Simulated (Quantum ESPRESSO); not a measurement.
# BN: electron bands

A single layer of BN with a hexagonal cell, flat; a = 2.511 Å in the plane. The plot shows bands taken from a PBE calculation by Quantum ESPRESSO (a plane-wave cutoff of 980 eV). Dots are the computed points. Zero is the top of the valence band.

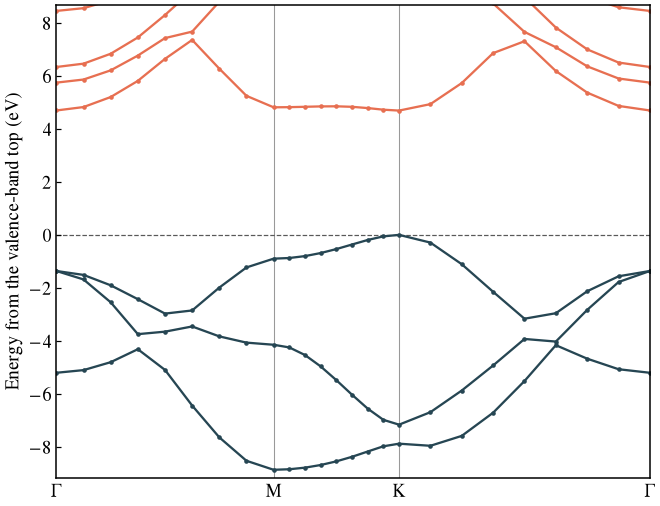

Both band edges lie at K on this path. The smallest gap on the path, 4.69 eV, is a vertical one to within 0.01 eV. The uppermost set of filled bands, three in number, spans 8.9 eV on these lines. Gaps from PBE tend to fall short of measured ones, often by a third or more.

Wall times in the study that this comes from, which may hold more runs than are used here (Quantum ESPRESSO's pw.x, PBE, BN, 2 atoms, cutoff 72 Ry), all on 8 MPI ranks of Arm Neoverse V1, shared host:

| run | k-mesh | wall time |
| --- | --- | --- |
| SCF | 15×15×1 | 3.8 s |
| bands at fixed density | – | 2.3 s |

Each time is that of one step. Some steps read the files of earlier runs, which need not all be listed here.

[This study's Quantum ESPRESSO runs used version 7.5.]
